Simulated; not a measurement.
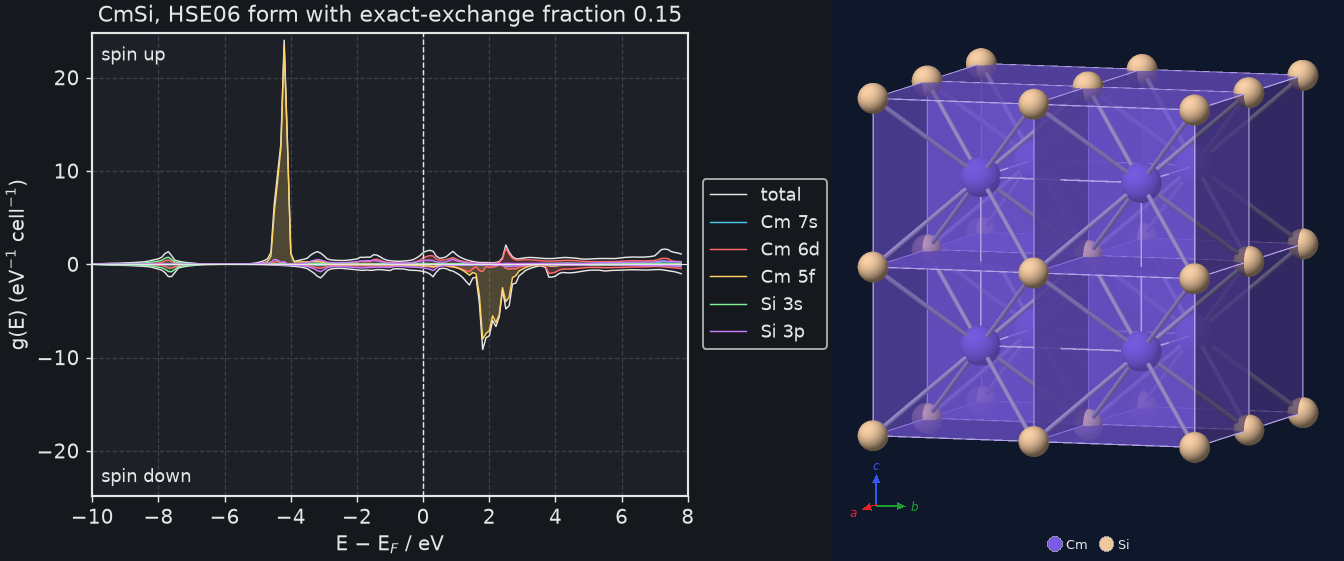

Density of states, beside the structure. Energies are counted from the Fermi level. The partial curves are projected on Löwdin-orthogonalised atomic shells. Spin-down states are drawn negative.

The input:

```
crystal:
  lattice:
    - [3.5973084034, 0.0, 0.0]
    - [0.0, 3.5973084034, 0.0]
    - [0.0, 0.0, 3.5973084034]
  atoms:
    - { symbol: Cm, position: [0.0, 0.0, 0.0], spin: 7.66 }
    - { symbol: Si, position: [0.5, 0.5, 0.5] }
basis:
  ecutwfc: 420
  ecutrho_ratio: 4
kpoints:
  mp_grid: { grid: [6, 6, 6] }
hamiltonian:
  xc: { preset: hse06, exx: { coeff: 0.15, omega: 0.3 } }
scf:
  occupations: { method: gaussian, width: 0.05 }
  n_extra_bands: 13
output:
  forces: true
  stress: true
  eigenvalues: true
  populations: true
  hubbard: { sites: [{ species: Cm, l: f }] }
  dos: { projected: true, de: 0.02 }
magnetization:
  spin_polarized: true
checkpoint:
  read: start.run
  write: ck
  compress: false
  write_wavefunctions: false
  write_every: 100000
```

Command:
```bash
dft run input.yaml --threads 4 --pin off --max-ram 6144MiB --backend cpu --events-out ev --progress --plain --runs-dir out
```

**What is the density of states at the Fermi level?**

It is a metal. The density of states at the Fermi level isn't well fixed here: it changes fast, and within 0.3 eV it runs from 1.2 to 2.7 per eV and cell.

**Where is the centre of the Cm 5f band?**

Over the range shown, the centre of the Cm 5f weight lies 1.1 eV below the Fermi level, and about 50 % of the shell is filled. The centres of the two spins are 6.2 eV apart (the exchange splitting).

**What do the unequal spin channels mean for the moment?**

The two spin channels differ: the cell has a net moment of 7.1 μB, with spin up in the majority.

The run may have settled in a state above the lowest, so this need not be the ground state. The structure was built from a prototype or by substitution, so it need not be a known phase. Spin-orbit coupling is left out, which matters for Cm.

Run time: the run behind this (2 atoms in its input) took 23 s of wall time on 4 threads of AMD EPYC 9R14 (Zen 4), with a peak memory of 1.8 GiB. The host was shared with other jobs. The program was a development build.
